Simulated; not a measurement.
# LiReC4: from a guess to a relaxed structure, part 3 of 4

The task: take a trial cell of LiReC4 to zero force and stress.

DFT PBE, scalar-relativistic, plane waves, PAW. The steps go on from the part before.

## Step 4: Spin check on a coarse mesh

File input.yaml:

```yaml
crystal:
  lattice:
    - [1.7986724542, 1.0384640256, 6.2827164442]
    - [-1.7986724542, 1.0384640256, 6.2827164442]
    - [0.0, -2.0769280512, 6.2827164442]
  atoms:
    - { symbol: Li, position: [0.4547681472, 0.4547681472, 0.4547681472] }
    - { symbol: Re, position: [0.2522787001, 0.2522787001, 0.2522787001], spin: 1.0 }
    - { symbol: C, position: [0.8391475452, 0.2636303755, 0.8391475452] }
    - { symbol: C, position: [0.2636303755, 0.8391475452, 0.8391475452] }
    - { symbol: C, position: [0.8391475452, 0.8391475452, 0.2636303755] }
    - { symbol: C, position: [0.6955799168, 0.6955799168, 0.6955799168] }
basis:
  ecutwfc: 420
kpoints:
  mp_grid: { grid: [6, 6, 6] }
hamiltonian:
  xc: pbe
scf:
  occupations: { method: gaussian, width: 0.1 }
  lower_state_search: "off"
output:
  forces: true
  stress: true
  eigenvalues: true
  populations: true
magnetization:
  spin_polarized: true
```

On the command line:

```
$ dft run input.yaml --threads 1 --pin off --max-ram 2560MiB --backend cpu --events-out ev --progress --plain --runs-dir out
```

Output, cut to the lines that bear on the results:

```text
[...]
SCF converged after 16 iterations
Magnetization: -0.0000 μB (17.0000 up, 17.0000 down)
Absolute magnetization: 0.0000 μB (∫|ρ↑−ρ↓|, with the PAW one-centre terms)
Spin contamination: 0.0000 ħ² per cell (⟨S²⟩ above its minimum at these occupations)
[...]
        0.000000       0.000000       0.045330
  P = ⅓ Tr σ = 0.0224 GPa (0.224 kbar)
--- Band table (eV; the first three rows and the last of 64) ---
[... band rows left out ...]
[...]
--- Löwdin populations: 6 sites ---
  site symbol       q [e]    m [muB]
     0     Li      2.5637    -0.0000
     1     Re     14.5236     0.0000
     2      C      4.0468    -0.0000
     3      C      4.0468    -0.0000
     4      C      4.0468    -0.0000
     5      C      4.4246     0.0000
  spilling = 0.010230 (of n_electrons = 34.000000)
```

It took 35 s on 1 thread of Intel Xeon at 2.50GHz (Skylake/Cascade Lake), shared host; peak memory 0.44 GiB.

Site by site:

```csv
atom,Löwdin electrons
Li1,2.56
Re2,14.52
C3,4.05
C4,4.05
C5,4.05
C6,4.42
```

The Löwdin counts miss 0.35 of the 34 electrons, which the atomic orbitals do not span, so they are no charges.

The same cell is solved with trial moments on Re. The largest site moment that stays is 0.00 μB and the cell's total 0.00 μB. The workflow keeps spin only above 0.25 μB on a site, so the next run goes without spin.

## Step 5: Final relaxation

The end of the coarse run is made exact in the group found at a tolerance of 0.06 Å and reduced to its primitive cell.

File input.yaml:

```yaml
crystal:
  lattice:
    - [1.7986724542, 1.0384640256, 6.2827164442]
    - [-1.7986724542, 1.0384640256, 6.2827164442]
    - [0.0, -2.0769280512, 6.2827164442]
  atoms:
    - { symbol: Li, position: [0.4547681472, 0.4547681472, 0.4547681472] }
    - { symbol: Re, position: [0.2522787001, 0.2522787001, 0.2522787001] }
    - { symbol: C, position: [0.8391475452, 0.2636303755, 0.8391475452] }
    - { symbol: C, position: [0.2636303755, 0.8391475452, 0.8391475452] }
    - { symbol: C, position: [0.8391475452, 0.8391475452, 0.2636303755] }
    - { symbol: C, position: [0.6955799168, 0.6955799168, 0.6955799168] }
basis:
  ecutwfc: 420
kpoints:
  mp_grid: { grid: [12, 12, 12] }
hamiltonian:
  xc: pbe
scf:
  occupations: { method: gaussian, width: 0.1 }
output:
  forces: true
  stress: true
  eigenvalues: true
  write_density: true
  write_potential: true
  elf: true
  volumetric_format: npy
relax:
  adjacent_minimum: "off"
  f_tol: 0.01
  max_steps: 80
  cell: { stress_tol: 0.05 }
```

On the command line:

```
$ dft run input.yaml --threads 1 --pin off --max-ram 2560MiB --backend cpu --events-out ev --progress --plain --runs-dir out
```

Output:

```text
Warning: RAYON_NUM_THREADS=1 ignored (pool sized by the plan → 1); use --threads N
basis.fft_grid_basis auto: the FFT boxes are laid along the combinations [[1, -1, 0], [0, 1, 0], [0, -1, 1]] of the cell's own vectors, 3.597, 6.617 and 3.597 Å long. The dense box has 25×45×25 points. Along the cell's own vectors, as sized, it would have 45×45×45, 3.24 times as many. Of the 6 symmetry operations that the crystal satisfies within crystal.symmetry.tolerance (time reversal apart; of a slab, those that keep its plane) the dense box along the cell's own vectors carries 6, and the one as laid loses 4 of those. basis.fft_grid_basis: typed keeps the cell's own vectors: state it where this run's energies or levels are differenced outside the engine with another run's, or held beside a run that keeps those vectors. Those combinations have planes normal to reciprocal vector 3, as the cell's own vectors have. Each planar average written beside output.write_density, output.write_potential has a row for each plane of the box: 25. The volumetric files lie along those combinations, not along the cell's own vectors: a cube or XSF file states them, and fields.json those of NumPy files.
[... 10 set-up lines as earlier in the session ...]
Crystal: 6 atoms, lattice volume = 70.411 Å³
Basis set: ecut = 420 eV, 1341 PW (Γ), FFT grids on a1−a2, a2, −a2+a3, exchange–correlation on 50×90×50 points (8 copies of the dense FFT grid, shifted against one another)
Bands: 23, of which v1, the nominal top of the filled ones, is band 17 counted from 1 (16 counted from 0)
[... 1 set-up line as earlier in the session ...]
Space group: R3m (ITA 160), of the structure as read, at distance tolerance 4.1e-5 Å
k-points: 189 of 1728 (time reversal used)
[... 10 set-up lines as earlier in the session ...]
SCF iter   1: F=—  HF=-12069.216129 eV  |F-HF|=—  |Δ(HF+E_count)|=         —  Δρ=1.99e-2  dr2=6.53e-1  ethr=1.77e-3  ⟨swp⟩=5.9  Hψ=19919  notcnv=0
preconditioner: auto → LDOS  [metal: Δε(μ)=0.015 eV  Ē_g=10.742 eV  σ=0.100 eV  W_gap=0.08  n_scr=16 (ndim 8)  ℏωp=21.7 eV  f_vac=0.012  D(μ)=0.64/eV (n_scr^D=2)  β→1.0]
SCF iter   2: F=—  HF=-12069.231784 eV  |F-HF|=—  |Δ(HF+E_count)|=   1.57e-2  Δρ=1.79e-2  dr2=6.83e-1  ethr=1.77e-3  ⟨swp⟩=3.4  Hψ=9402  notcnv=0  defer=276
SCF iter   3: F=—  HF=-12069.089900 eV  |F-HF|=—  |Δ(HF+E_count)|=   1.42e-1  Δρ=4.62e-3  dr2=3.60e-2  ethr=1.77e-3  ⟨swp⟩=2.2  Hψ=7527  notcnv=0  defer=274
SCF iter   4: F=—  HF=-12069.084320 eV  |F-HF|=—  |Δ(HF+E_count)|=   5.58e-3  Δρ=1.61e-3  dr2=3.33e-3  ethr=1.06e-4  ⟨swp⟩=2.0  Hψ=6920  notcnv=0  defer=263
SCF iter   5: F=—  HF=-12069.083969 eV  |F-HF|=—  |Δ(HF+E_count)|=   3.51e-4  Δρ=3.57e-4  dr2=7.53e-5  ethr=9.78e-6  ⟨swp⟩=2.1  Hψ=4873  notcnv=0  defer=263
SCF iter   6: F=—  HF=-12069.083992 eV  |F-HF|=—  |Δ(HF+E_count)|=   2.35e-5  Δρ=1.05e-4  dr2=9.05e-6  ethr=2.21e-7  ⟨swp⟩=2.1  Hψ=6185  notcnv=0  defer=263
SCF iter   7: F=—  HF=-12069.083994 eV  |F-HF|=—  |Δ(HF+E_count)|=   1.97e-6  Δρ=3.62e-5  dr2=6.23e-7  ethr=2.66e-8  ⟨swp⟩=2.0  Hψ=6049  notcnv=0  defer=263
SCF iter   8: F=-12069.083995 eV  HF=-12069.083995 eV  |F-HF|=9.80e-9  |Δ(HF+E_count)|=   4.96e-7  Δρ=8.99e-6  dr2=4.83e-8  ethr=2.94e-10  ⟨swp⟩=14.9  Hψ=32741  notcnv=0
SCF 1 converged in 8 iterations: F = -12069.083995 eV  dr2 = 4.83e-8
relax step   1: F+E_penalty+E_count = -12069.08399487 eV  Δ(F+E_penalty+E_count) = +0.000e0 eV  max|allowed force component| = 5.564e-2 eV/Å  Δτ_max = 0.0000 Å  P = +0.001 GPa  Ω = 70.411 Å³  (8 SCF iters, dr2 threshold 1.00e-7 eV, accepted)
Crystal: 6 atoms, lattice volume = 70.425 Å³
Initial density: handed on by an earlier stage of this run
Initial wavefunctions: those handed on with the density
iter 1 solved again at ethr=6.85e-7 eV; its pass at ethr=3.10e-3 eV (dr2=2.33e-4 eV) is discarded
SCF iter   1: F=—  HF=-12069.084155 eV  |F-HF|=—  |Δ(HF+E_count)|=         —  Δρ=3.70e-4  dr2=2.33e-4  ethr=6.85e-7  ⟨swp⟩=2.1  Hψ=22710  notcnv=0
preconditioner: auto → LDOS  [metal: Δε(μ)=0.041 eV  Ē_g=10.856 eV  σ=0.100 eV  W_gap=0.22  n_scr=16 (ndim 8)  ℏωp=21.7 eV  f_vac=0.019  D(μ)=0.68/eV (n_scr^D=2)  β→1.0]
SCF iter   2: F=—  HF=-12069.084157 eV  |F-HF|=—  |Δ(HF+E_count)|=   1.49e-6  Δρ=2.87e-4  dr2=2.33e-4  ethr=6.85e-7  ⟨swp⟩=2.0  Hψ=6260  notcnv=0
SCF iter   3: F=—  HF=-12069.084113 eV  |F-HF|=—  |Δ(HF+E_count)|=   4.34e-5  Δρ=6.59e-5  dr2=6.71e-6  ethr=6.85e-7  ⟨swp⟩=2.2  Hψ=5450  notcnv=0
SCF iter   4: F=—  HF=-12069.084118 eV  |F-HF|=—  |Δ(HF+E_count)|=   5.03e-6  Δρ=2.26e-5  dr2=7.58e-7  ethr=1.97e-8  ⟨swp⟩=2.0  Hψ=5708  notcnv=0
SCF iter   5: F=-12069.084118 eV  HF=-12069.084118 eV  |F-HF|=4.60e-9  |Δ(HF+E_count)|=   1.29e-7  Δρ=5.22e-6  dr2=1.19e-8  ethr=5.69e-10  ⟨swp⟩=9.1  Hψ=26830  notcnv=0
SCF 2 converged in 5 iterations: F = -12069.084118 eV  dr2 = 1.19e-8
relax step   2: F+E_penalty+E_count = -12069.08411806 eV  Δ(F+E_penalty+E_count) = -1.232e-4 eV  max|allowed force component| = 1.748e-2 eV/Å  Δτ_max = 0.0025 Å  P = -0.065 GPa  Ω = 70.425 Å³  energy of the carried Pulay correction = -2.588e-5 eV  (5 SCF iters, dr2 threshold 1.93e-7 eV, accepted)
Crystal: 6 atoms, lattice volume = 70.457 Å³
iter 1 solved again at ethr=2.55e-7 eV; its pass at ethr=3.10e-3 eV (dr2=8.68e-5 eV) is discarded
SCF iter   1: F=—  HF=-12069.084117 eV  |F-HF|=—  |Δ(HF+E_count)|=         —  Δρ=3.11e-4  dr2=8.76e-5  ethr=2.55e-7  ⟨swp⟩=3.2  Hψ=25664  notcnv=0
preconditioner: auto → LDOS  [metal: Δε(μ)=0.015 eV  Ē_g=10.862 eV  σ=0.100 eV  W_gap=0.08  n_scr=16 (ndim 8)  ℏωp=21.7 eV  f_vac=0.019  D(μ)=0.62/eV (n_scr^D=2)  β→1.0]
SCF iter   2: F=—  HF=-12069.084120 eV  |F-HF|=—  |Δ(HF+E_count)|=   2.99e-6  Δρ=1.82e-4  dr2=6.42e-5  ethr=2.55e-7  ⟨swp⟩=2.0  Hψ=6980  notcnv=0
SCF iter   3: F=—  HF=-12069.084102 eV  |F-HF|=—  |Δ(HF+E_count)|=   1.82e-5  Δρ=4.50e-5  dr2=3.46e-6  ethr=1.89e-7  ⟨swp⟩=2.1  Hψ=6270  notcnv=0
SCF iter   4: F=—  HF=-12069.084102 eV  |F-HF|=—  |Δ(HF+E_count)|=   4.16e-7  Δρ=1.73e-5  dr2=4.49e-7  ethr=1.02e-8  ⟨swp⟩=2.6  Hψ=6514  notcnv=0
SCF iter   5: F=-12069.084102 eV  HF=-12069.084102 eV  |F-HF|=1.31e-8  |Δ(HF+E_count)|=   5.26e-8  Δρ=4.49e-6  dr2=2.38e-8  ethr=1.06e-10  ⟨swp⟩=7.7  Hψ=27705  notcnv=0
SCF 3 converged in 5 iterations: F = -12069.084102 eV  dr2 = 2.38e-8
relax step   3: F+E_penalty+E_count = -12069.08410192 eV  Δ(F+E_penalty+E_count) = +1.614e-5 eV  max|allowed force component| = 7.558e-3 eV/Å  Δτ_max = 0.0018 Å  P = +0.039 GPa  Ω = 70.457 Å³  energy of the carried Pulay correction = -8.840e-5 eV  (5 SCF iters, dr2 threshold 3.61e-8 eV, accepted)
[... 9 lines left out ...]
relax step   4: F+E_penalty+E_count = -12069.08417165 eV  Δ(F+E_penalty+E_count) = -6.973e-5 eV  max|allowed force component| = 3.927e-3 eV/Å  Δτ_max = 0.0029 Å  P = +0.022 GPa  Ω = 70.426 Å³  energy of the carried Pulay correction = -2.843e-5 eV  (5 SCF iters, dr2 threshold 1.12e-8 eV, accepted)
[... 10 lines left out ...]
relax step   5: F+E_penalty+E_count = -12069.08423635 eV  Δ(F+E_penalty+E_count) = -6.470e-5 eV  max|allowed force component| = 3.924e-3 eV/Å  Δτ_max = 0.0000 Å  P = +0.023 GPa  Ω = 70.426 Å³  stress off target by 6.90e-2 GPa  SCF on the basis re-selected at this cell (its energy is not comparable with the rows above)  (5 SCF iters)
[... 11 lines left out ...]
relax step   6: F+E_penalty+E_count = -12069.08361461 eV  Δ(F+E_penalty+E_count) = +6.217e-4 eV  max|allowed force component| = 1.508e-1 eV/Å  Δτ_max = 0.0023 Å  P = -0.087 GPa  Ω = 70.478 Å³  energy of the carried Pulay correction = -1.209e-4 eV  (6 SCF iters, dr2 threshold 1.19e-8 eV, rejected (line search))
[... 11 lines left out ...]
relax step   7: F+E_penalty+E_count = -12069.08418817 eV  Δ(F+E_penalty+E_count) = +4.818e-5 eV  max|allowed force component| = 1.338e-3 eV/Å  Δτ_max = 0.0007 Å  P = +0.008 GPa  Ω = 70.453 Å³  energy of the carried Pulay correction = -6.135e-5 eV  (8 SCF iters, accepted)
iter 1 solved again at ethr=1.64e-7 eV; its pass at ethr=3.10e-3 eV (dr2=5.57e-5 eV) is discarded
SCF iter   1: F=—  HF=-12069.084247 eV  |F-HF|=—  |Δ(HF+E_count)|=         —  Δρ=4.78e-6  dr2=1.62e-9  ethr=1.64e-7  ⟨swp⟩=3.5  Hψ=31236  notcnv=0
eigensolver tolerance schedule: the retry pair's looser diagonalisation over-reported the residual by 34420.26 of it (diagonalisation noise at an unbounded share of the residual, at the tolerance the schedule requests for it); recorded, not acted on — ethr = c·dr2/N_el stays at c = 1.0e-1
preconditioner: auto → LDOS  [metal: Δε(μ)=0.015 eV  Ē_g=10.861 eV  σ=0.100 eV  W_gap=0.08  n_scr=16 (ndim 8)  ℏωp=21.7 eV  f_vac=0.019  D(μ)=0.62/eV (n_scr^D=2)  β→1.0]
SCF iter   2: F=—  HF=-12069.084253 eV  |F-HF|=—  |Δ(HF+E_count)|=   6.58e-6  Δρ=1.82e-6  dr2=4.77e-9  ethr=4.76e-12  ⟨swp⟩=4.1  Hψ=11587  notcnv=0
SCF iter   3: F=—  HF=-12069.084253 eV  |F-HF|=—  |Δ(HF+E_count)|=  5.71e-10  Δρ=6.66e-7  dr2=4.24e-10  ethr=4.76e-12  ⟨swp⟩=2.1  Hψ=6621  notcnv=0
SCF iter   4: F=—  HF=-12069.084253 eV  |F-HF|=—  |Δ(HF+E_count)|=  7.64e-11  Δρ=2.27e-7  dr2=6.21e-11  ethr=1.25e-12  ⟨swp⟩=2.1  Hψ=5601  notcnv=0
SCF iter   5: F=-12069.084253 eV  HF=-12069.084253 eV  |F-HF|=3.64e-12  |Δ(HF+E_count)|=  7.28e-12  Δρ=8.64e-8  dr2=7.63e-12  ethr=1.00e-12  ⟨swp⟩=6.4  Hψ=19510  notcnv=0
SCF 8 converged in 5 iterations: F = -12069.084253 eV  dr2 = 7.63e-12
relax step   8: F+E_penalty+E_count = -12069.08425330 eV  Δ(F+E_penalty+E_count) = -6.513e-5 eV  max|allowed force component| = 1.340e-3 eV/Å  Δτ_max = 0.0000 Å  P = +0.008 GPa  Ω = 70.453 Å³  stress off target by 3.34e-2 GPa  SCF on the basis re-selected at this cell (its energy is not comparable with the rows above)  (5 SCF iters)
basis re-selected at this cell: Δ(F+E_penalty+E_count) = -6.513e-5 eV, ΔP = +0.000 GPa vs the last step (what re-selecting the basis moved, of the pressure what is left beyond the Pulay correction that the steps carried, after the strain that the cell walked since its last selection, with what the two solves' SCF thresholds leave and, on support functions, any second-order correction that the steps lacked; it is no measure of the basis error at this ecutwfc). This SCF's stress stands 3.34e-2 GPa from its target on what of the cell is left free (relax.cell.stress_tol is 5.00e-2 GPa) and its largest allowed force component is 1.34e-3 eV/Å (relax.f_tol is 1.00e-2 eV/Å): within both
SCF converged after 5 iterations
Free energy (F): -12069.084253 eV
Harris-Foulkes:  -12069.084253 eV  (|F-HF|=3.64e-12)
Internal energy: -12069.081135 eV  (E = F + TS)
E sigma→0 (E₀):  -12069.082694 eV
Entropy (-TS):   -0.003118 eV (-0.520 meV/atom)
Fermi energy:    9.502420 eV
--- Per-component energies (eV) ---
  E_band       = -377.516228
  E_kinetic    = 922.970854
  E_local      = -3167.890336  (includes V_loc(G=0)·N_el)
  E_nonlocal   = 124.857000
  E_hartree    = 1238.834348
  E_xc         = -604.819115
  E_vxc        = -553.544248  (∫ρ·V_xc dr)
  E_paw        = -9076.399971  (= ΣΔE_a)
  E_vpaw       = -181.578064  (= ΣTr[D̂ρ^β])
  E_aug_tail   = -0.000042  (compensation charges beyond the density's cutoff)
  E_ewald      = -1506.633873
  E_smearing   = -0.003118  (= −TS)
  E_closure    = 0.000000  (closes the sum)
  Σ components = -12069.084253   (vs F -12069.084253, Δ=0.00e0)
--- Forces (eV/Å), atoms counted from 1 ---
  atom   1  Li     0.00000000     0.00000000    -0.00134011
  atom   2  Re     0.00000000    -0.00000000     0.00103801
  atom   3  C     -0.00013309     0.00007684     0.00027452
  atom   4  C      0.00013309     0.00007684     0.00027452
  atom   5  C     -0.00000000    -0.00015368     0.00027452
  atom   6  C     -0.00000000    -0.00000000    -0.00052054
  max |Σ_I F_I| component: 9.38e-7 eV/Å
--- Stress (GPa, compression-positive) ---
       -0.005061      -0.000000      -0.000000
       -0.000000      -0.005061      -0.000000
       -0.000000      -0.000000       0.033441
  P = ⅓ Tr σ = 0.0078 GPa (0.078 kbar)
--- Band table (eV; the first three rows and the last of 189) ---
  k-point 0: bands = ["-71.1985", "-37.2759", "-33.2532", "-33.2532", "-32.9756", "-11.6662", "-5.6415", "-0.7576", "-0.1291", "-0.1291", "0.5489", "0.5489", "5.2638", "5.3238", "5.3238", "7.3008", "9.9671", "10.8091", "10.8091", "13.5986", "13.9486", "13.9486", "14.5566"]
  k-point 1: bands = ["-71.1984", "-37.2758", "-33.2581", "-33.2544", "-32.9748", "-11.6023", "-5.7980", "-0.9235", "-0.5173", "-0.2011", "1.0332", "1.0398", "4.9805", "5.3981", "5.5452", "7.3901", "9.5148", "10.7806", "11.1592", "13.6859", "13.7833", "13.9116", "14.7332"]
  k-point 2: bands = ["-71.1981", "-37.2755", "-33.2712", "-33.2576", "-32.9728", "-11.4148", "-6.2290", "-1.1713", "-1.0224", "-0.1528", "1.8170", "1.9532", "4.5285", "5.6134", "5.8589", "7.6086", "8.8710", "10.7194", "11.5242", "13.2742", "13.2745", "14.4655", "15.0273"]
  k-point 188: bands = ["-71.1985", "-37.2759", "-33.2532", "-33.2532", "-32.9756", "-11.6651", "-5.6428", "-0.7977", "-0.1289", "-0.1289", "0.5482", "0.5482", "5.3324", "5.3324", "5.7007", "7.2036", "9.2176", "10.7755", "10.7755", "12.7920", "13.8890", "13.8890", "17.3678"]
--- Relaxed structure (6 steps of the walk, 5 accepted, 2 SCFs on fresh bases) ---
  F+E_penalty+E_count = -12069.08425330 eV   max|allowed force component| = 1.340e-3 eV/Å   (the final SCF, on the basis selected at the relaxed cell)
  cell:  # Å, volume = 70.4526 Å³
    - [1.7970738512529318, 1.0375410717745186, 6.2975926644732025]
    - [-1.7970738512529318, 1.0375410717745186, 6.2975926644732025]
    - [2.072981822880349e-33, -2.075082143549036, 6.2975926644732025]
  atoms:
    - { symbol: Li, position: [0.4550660318896072, 0.4550660318896072, 0.45506603188960715] }
    - { symbol: Re, position: [0.2521456245663404, 0.2521456245663404, 0.2521456245663404] }
    - { symbol: C, position: [0.8391629737964355, 0.2635675351357451, 0.8391629737964355] }
    - { symbol: C, position: [0.2635675351357451, 0.8391629737964355, 0.8391629737964355] }
    - { symbol: C, position: [0.8391629737964355, 0.8391629737964355, 0.26356753513574505] }
    - { symbol: C, position: [0.6954470908154363, 0.6954470908154363, 0.6954470908154363] }
```

Wall time 8.5 min (1 thread of Intel Xeon at 2.50GHz (Skylake/Cascade Lake), shared host); peak memory 0.63 GiB.

Step by step:

```
step  energy from step 1 (eV/cell)  largest force component (eV/Å)  pressure (GPa)  volume (Å³)
   1                        0.0000                          0.0556            0.00        70.41
   2                       -0.0001                          0.0175           -0.06        70.42
   3                       -0.0001                          0.0076            0.04        70.46
   4                       -0.0002                          0.0039            0.02        70.43
   5                       -0.0002                          0.0039            0.02        70.43
   6                        0.0004                          0.1508           -0.09        70.48
   7                       -0.0002                          0.0013            0.01        70.45
   8                       -0.0003                          0.0013            0.01        70.45
```

Step 1 is the start. Steps 5, 8 each repeat the geometry before them on a plane-wave basis chosen anew, so the energy can jump there without any move. Step 6 was tried and not accepted.

Lengths and angles in the start's conventional setting:

|  | before | after | change |
| --- | --- | --- | --- |
| a (Å) | 3.597 | 3.594 | -0.1 % |
| b (Å) | 3.597 | 3.594 | -0.1 % |
| c (Å) | 18.848 | 18.893 | +0.2 % |
| volume (Å³/atom) | 11.74 | 11.74 | +0.1 % |
| shortest distance (Å) | 1.502 | 1.501 | -0.1 % |
| space group (0.01 Å) | R3m | R3m | same |

The run keeps the 6 symmetry operations of the start, so it could not have lowered the symmetry.

Axes a, b and c in the maps are those of this run's conventional cell (a, b, c = 3.594, 3.594, 18.893 Å).

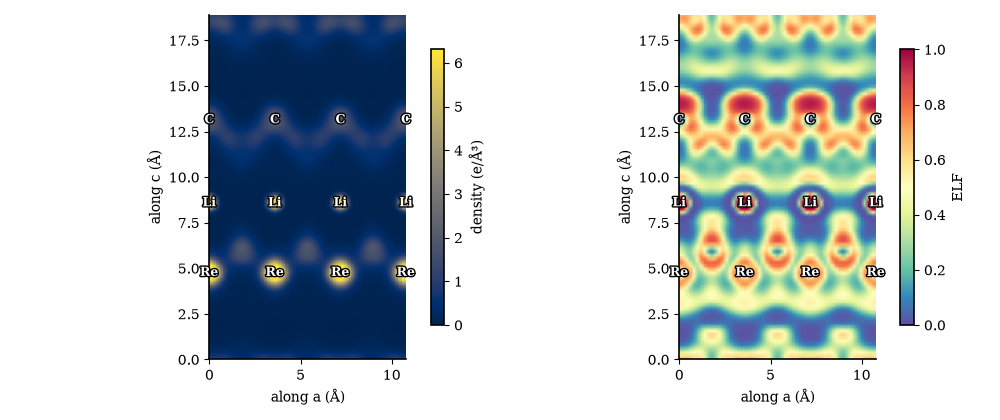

Density (left) and ELF (right) in a lattice plane of the grid's cell (edges 3.59 and 18.89 Å, at 0.000 of the third edge), which holds Li and Re and C. Only atoms in the plane are labelled; the density scale stops at 6.31 e/Å³. Both are smooth fields of the valence electrons: close to the nuclei they are not physical.

Maxima of ELF outside the ion cores: 0.96 beside C, off the lines to its neighbours, 0.8 Å from C; 0.94 on the C–C line, 0.8 Å from C; 0.62 beside Li, off the lines to its neighbours, 1.4 Å from Li.

## Step 6: Changed: mp_grid.grid [18, 18, 18], hubbard.sites [{species: Re, l: d, u_eff: 4.0}], hubbard.double_counting fll

File input.yaml:

```yaml
crystal:
  lattice:
    - [1.7970738513, 1.0375410718, 6.2975926645]
    - [-1.7970738513, 1.0375410718, 6.2975926645]
    - [0.0, -2.0750821435, 6.2975926645]
  atoms:
    - { symbol: Li, position: [0.4550660319, 0.4550660319, 0.4550660319] }
    - { symbol: Re, position: [0.2521456246, 0.2521456246, 0.2521456246] }
    - { symbol: C, position: [0.8391629738, 0.2635675351, 0.8391629738] }
    - { symbol: C, position: [0.2635675351, 0.8391629738, 0.8391629738] }
    - { symbol: C, position: [0.8391629738, 0.8391629738, 0.2635675351] }
    - { symbol: C, position: [0.6954470908, 0.6954470908, 0.6954470908] }
basis:
  ecutwfc: 420
kpoints:
  mp_grid: { grid: [18, 18, 18] }
hamiltonian:
  xc: pbe
  hubbard: { sites: [{ species: Re, l: d, u_eff: 4.0 }], double_counting: fll }
scf:
  occupations: { method: gaussian, width: 0.1 }
output:
  forces: true
  eigenvalues: true
  stress: true
```

On the command line:

```
$ dft run input.yaml --threads 1 --pin off --max-ram 2560MiB --backend cpu --events-out ev --progress --plain --runs-dir out
```

Output, cut to the lines that bear on the results:

```text
Warning: RAYON_NUM_THREADS=1 ignored (pool sized by the plan → 1); use --threads N
[...]
Li: projections on atomic orbitals take those of the free atom 1s2 2s1, of charge +0.00 (hamiltonian.pseudopotentials.projection_atoms); the dataset's partial waves leave at most 8.9e-11 of an orbital's norm unspanned inside its sphere
[...]
  atom   4  C     -0.40045888    -0.23120504     0.24301249
  atom   5  C      0.00000000     0.46241008     0.24301249
  atom   6  C     -0.00000000    -0.00000000    -0.07584018
[...]
--- Stress (GPa, compression-positive) ---
        0.065303      -0.000000      -0.000000
       -0.000000       0.065303       0.000000
       -0.000000       0.000000       1.588419
  P = ⅓ Tr σ = 0.5730 GPa (5.730 kbar)
--- Band table (eV; the first three rows and the last of 580) ---
[... band rows left out ...]
[...]
Occupation matrices written to <dir>
```

It took 4.4 min on 1 thread of Intel Xeon at 2.50GHz (Skylake/Cascade Lake), shared host; peak memory 1.6 GiB.

```csv
run,ending,energy change,pressure (GPa),gap (eV),force (eV/Å),cycles,time
step 5,converged,0,0.0,0.00,0.00,-,8.5 min
variant,converged,+731.9 meV/atom (Hubbard term changed: no physical gain or loss),0.6,0.00,0.67,10,4.4 min
```

Changing the k-point mesh, Hubbard U and double counting of the Hubbard term moves the energy by +731.9 meV/atom, and the pressure goes from 0.0 to 0.6 GPa and the largest force goes from 0.00 to 0.67 eV/Å. The U term adds an energy of its own, so the shift says nothing about which run is better.

(Continued in part 4 of 4.)
